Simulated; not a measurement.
How methods differ on [P2H3]− (SMILES [PH-]P)

[P2H3]−: 5 atoms, total charge -1, spin state singlet. SMILES: `[PH-]P`. Geometry: relaxed at GFN2-xTB. This is one conformer, not always the lowest.

Quantity: the vertical energy of the triplet above the singlet, in eV. The values are calculated.

| level | kind | program | value (eV) | less FCI/STO-3G | CPU time (all runs) |
| --- | --- | --- | --- | --- | --- |
| HF/STO-3G | Hartree–Fock | unnamed code | 5.64 | -0.43 | 0.21 s |
| SVWN5/STO-3G | LDA | unnamed code | 6.07 | 0.00 | 1.4 s |
| PBE/STO-3G | GGA | unnamed code | 5.95 | -0.12 | 2.2 s |
| r2SCAN0/STO-3G | hybrid meta-GGA | unnamed code | 5.86 | -0.21 | 4.1 s |
| MP2/STO-3G | perturbation theory | unnamed code | 5.99 | -0.08 | 0.22 s |
| CCSDT(Q)/STO-3G | coupled cluster or CI | unnamed code | 6.07 | 0.00 | 0.69 s |
| CCSDT/STO-3G | coupled cluster or CI | unnamed code | 6.07 | 0.00 | 0.55 s |
| CCSDTQ/STO-3G | coupled cluster or CI | unnamed code | 6.07 | 0.00 | 26 s |
| FCI/STO-3G | exact in the basis | unnamed code | 6.07 | 0.00 | 1.8 s |

FCI/STO-3G is exact within its basis and frozen core, so for wave-function methods in that basis the difference is their error; functionals converge differently with the basis, so for them it is only a difference. Sets without diffuse functions describe the anion poorly. The values span 5.64 to 6.07 eV. A triplet this far above the singlet is often a Rydberg-like or dissociative state; sets without diffuse functions put Rydberg states too high. All rows use very small basis sets, so even the best lies far from the true value. Times are those of the runs behind each value, whatever else they computed, on shared processors: orders of magnitude only.

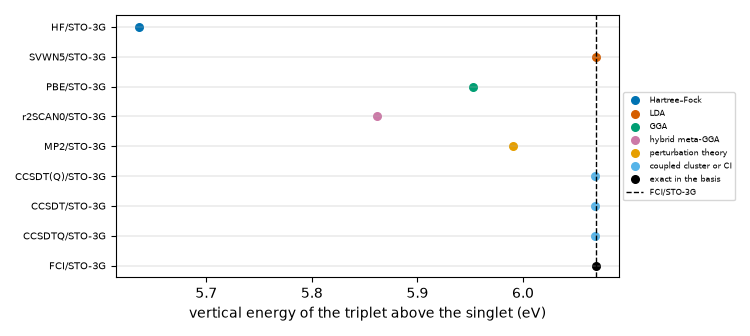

The values of the table, level by level.

Hardware used for the timed runs behind this: one thread of Intel Xeon 6975P-C (Granite Rapids). The hosts were shared, and the program was a development build.
